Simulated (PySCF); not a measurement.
**CH3FSSn (SMILES C[S][Sn][F]) at 6 levels**

Aim: a comparison of 6 runs (HF/STO-3G, HF/3-21G, HF/def2-SVP, B3LYP/3-21G, PBE0/def2-TZVP, TPSS/def2-TZVP) of CH3FSSn. 

The results are computed with PySCF 2.14.0.

**1. The system as given**

CH3FSSn has 7 atoms, charge 0, and is taken as a singlet. As SMILES, `C[S][Sn][F]`. The shape is that of a PBE0-D4/def2-TZVP optimisation. This is one conformer, not always the lowest.

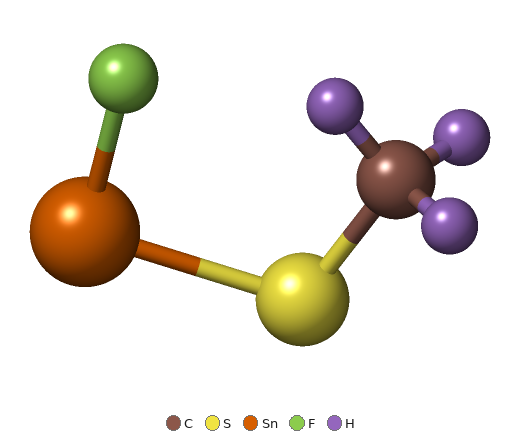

Viewed from a chosen angle; carbon brown, sulfur yellow, tin orange, fluorine green, hydrogen purple.

**2. Energy and forces at HF/STO-3G (run 1)**

start.xyz reads:

```xyz
7

C     -0.828400    -0.052500     0.403600
S     -0.179200    -1.250600    -0.797100
Sn     2.017000    -0.434900    -1.369300
F      1.955600     1.137900    -0.208200
H     -0.105300     0.739000     0.594100
H     -1.746700     0.374000     0.001500
H     -1.051800    -0.580800     1.329800
```

run.py reads:

```python
from pyscf import gto, scf

mol = gto.M(
    atom='start.xyz',
    basis='sto-3g',
    max_memory=1860,
    verbose=4,
)

mf = scf.RHF(mol)
mf.conv_tol = 1e-10
mf.kernel()
if not mf.converged:
    mf = mf.newton().run(mf.mo_coeff, mf.mo_occ)

etot = mf.e_tot
print('E(%s) = %.9f' % ('HF', etot))
grad = mf.nuc_grad_method().kernel()
dip = mf.dip_moment()
pop, q = mf.mulliken_pop()
```

Run with:

```console
$ OMP_NUM_THREADS=1 python run.py
```

The log of the run:

```text
PySCF version 2.14.0

[... 63 lines left out ...]
converged SCF energy = -6493.67560663883
[... 14 lines left out ...]
Dipole moment(X, Y, Z, Debye):  0.65070,  0.15908, -0.22926
[... 57 lines left out ...]
charge of    6H =      0.06063
```

It took 4.2 s on 1 thread of Intel Xeon at 2.70GHz, shared host; peak memory 0.12 GiB.

**3. Energy and gradient at HF/3-21G (run 2)**

input.py reads:

```python
from pyscf import gto

mol = gto.M(
    atom='''
C     -0.828400    -0.052500     0.403600
S     -0.179200    -1.250600    -0.797100
Sn     2.017000    -0.434900    -1.369300
F      1.955600     1.137900    -0.208200
H     -0.105300     0.739000     0.594100
H     -1.746700     0.374000     0.001500
H     -1.051800    -0.580800     1.329800
''',
    verbose=4,
    charge=0,
    max_memory=1860,
    basis='3-21g',
    spin=0,
)

hf = mol.RHF()
hf.conv_tol = 1e-10
hf.kernel()
if not hf.converged:
    hf = hf.newton().run(hf.mo_coeff, hf.mo_occ)

etot = hf.e_tot
print('Final energy', etot)
grad = hf.nuc_grad_method().kernel()
dip = hf.dip_moment()
pop, q = hf.mulliken_pop()
```

Run with:

```console
$ OMP_NUM_THREADS=1 python input.py
```

The log of the run:

```text
PySCF version 2.14.0

[... 63 lines left out ...]
converged SCF energy = -6530.21924840483
Final energy -6530.219248404831
[... 13 lines left out ...]
Dipole moment(X, Y, Z, Debye):  1.45334,  0.22043, -0.60936
[... 76 lines left out ...]
charge of    6H =      0.25091
```

Run time: 4.2 s. Hardware: 1 thread of Intel Xeon at 2.70GHz, shared host; peak memory 0.14 GiB.

**4. Energy and gradient at HF/def2-SVP (core potential) (run 3)**

input.py reads:

```python
from pyscf import gto

system = gto.M(
    atom='''
C       -0.828400      -0.052500       0.403600
S       -0.179200      -1.250600      -0.797100
Sn       2.017000      -0.434900      -1.369300
F        1.955600       1.137900      -0.208200
H       -0.105300       0.739000       0.594100
H       -1.746700       0.374000       0.001500
H       -1.051800      -0.580800       1.329800
''',
    verbose=3,
    charge=0,
    max_memory=1860,
    ecp={'Sn': 'def2-svp'},
    basis='def2-svp',
)

hf = system.RHF()
hf.conv_tol = 1e-10
hf.kernel()
if not hf.converged:
    hf = hf.newton().run(hf.mo_coeff, hf.mo_occ)

energy = hf.e_tot
print('Final energy', energy)
grad = hf.nuc_grad_method().kernel()
hf.analyze()
```

Run with:

```console
$ OMP_NUM_THREADS=1 python input.py
```

The log of the run:

```text
converged SCF energy = -749.760147637302
[... 21 lines left out ...]
MO #10  energy= -4.08206045189548  occ= 2
[... 10 lines left out ...]
MO #21  energy= -0.612428648142474 occ= 2
[... 10 lines left out ...]
MO #32  energy= 0.198193448655742  occ= 0
[... 10 lines left out ...]
MO #43  energy= 0.577623940556178  occ= 0
[... 10 lines left out ...]
MO #54  energy= 0.981831071299045  occ= 0
[... 10 lines left out ...]
MO #65  energy= 1.72023403207593   occ= 0
[... 10 lines left out ...]
MO #76  energy= 3.05492292938751   occ= 0
[... 10 lines left out ...]
MO #87  energy= 52.2949546240265   occ= 0
[... 8 lines left out ...]
Dipole moment(X, Y, Z, Debye):  0.67955, -0.71782, -0.87456
```

Wall time 8.1 s (1 thread of Intel Xeon at 2.70GHz, shared host); peak memory 0.17 GiB.

Runs 4 to 5 aren't shown in full; the table further down has their settings and results.

**5. Energy and forces at TPSS/def2-TZVP (core potential) (run 6)**

start.xyz is that of step 2.

run.py reads:

```python
# C[S][Sn][F]
import pyscf.grad
from pyscf import gto, dft

molecule = gto.M(
    atom='start.xyz',
    charge=0,
    max_memory=1860,
    verbose=4,
    basis='def2-tzvp',
    ecp={'Sn': 'def2-svp'},
)

myscf = dft.RKS(molecule, xc='tpss')
myscf.conv_tol = 1e-10
myscf.grids.level = 5
myscf.kernel()
if not myscf.converged:
    myscf = myscf.newton().run(myscf.mo_coeff, myscf.mo_occ)

e_tot = myscf.e_tot
print('E = %.10f Eh' % e_tot)
grad = myscf.Gradients().kernel()
myscf.analyze()
```

Run with:

```console
$ OMP_NUM_THREADS=1 python run.py
```

The log of the run:

```text
PySCF version 2.14.0

[... 107 lines left out ...]
Two-electron Coulomb Energy =          673.132818714479072
[... 22 lines left out ...]
MO #20  energy= -0.436090315887022 occ= 2
[... 20 lines left out ...]
MO #41  energy= 0.174993783367551  occ= 0
[... 20 lines left out ...]
MO #62  energy= 0.648747480901657  occ= 0
[... 20 lines left out ...]
MO #83  energy= 1.14824080439285   occ= 0
[... 20 lines left out ...]
MO #104 energy= 1.9694066190372    occ= 0
[... 20 lines left out ...]
MO #125 energy= 2.64873105451309   occ= 0
[... 20 lines left out ...]
MO #146 energy= 6.9055239592351    occ= 0
[... 20 lines left out ...]
MO #167 energy= 113.431907915056   occ= 0
[... 177 lines left out ...]
Dipole moment(X, Y, Z, Debye):  0.30937, -0.63454, -0.61988
```

It took 2.8 min on 1 thread of Intel Xeon at 2.70GHz, shared host; peak memory 2.1 GiB.

**6. All runs side by side**

```csv
run,level,core potential,integration grid,energy (Eh),dipole moment (D),HOMO energy (eV),LUMO energy (eV),wall time
1,HF/STO-3G,–,–,-6493.675607,0.71,-5.36,4.55,4.2 s
2,HF/3-21G,–,–,-6530.219248,1.59,-9.28,0.14,4.2 s
3,HF/def2-SVP (core potential),def2-svp,–,-749.760148,1.32,-9.40,0.32,8.1 s
4,B3LYP/3-21G,–,5,-6534.143507,0.99,-6.78,-2.50,32 s
5,PBE0/def2-TZVP (core potential),def2-svp,5,-752.123583,1.12,-7.18,-2.42,1.8 min
6,TPSS/def2-TZVP (core potential),def2-svp,5,-752.355525,0.94,-6.15,-2.99,2.8 min
```

**7. Outcome**

| quantity | value |
| --- | --- |
| run 6: total energy | -752.35553 Eh |
| run 6: dipole moment | 0.94 D |
| run 6: HOMO energy | -6.15 eV |
| run 6: LUMO energy | -2.99 eV |
| run 6: HOMO–LUMO gap | 3.17 eV |
| run 6: largest force on an atom | 0.465 eV/Å |

The dipole moment (its size) runs from 0.71 D (HF/STO-3G) to 1.59 D (HF/3-21G). The HOMO–LUMO gap runs from 3.17 eV (TPSS/def2-TZVP) to 9.91 eV (HF/STO-3G). The two ends differ in method and basis and core potential. Totals of different functionals can't be ranked against each other. Some runs of one species differ in core potentials or relativity; totals across that change don't compare. In run 1 the basis is minimal, so the values are rough. In runs 1, 2, 4 relativity is left out where basis or elements ask for it. All runs together took 5.4 min, the longest 2.8 min.
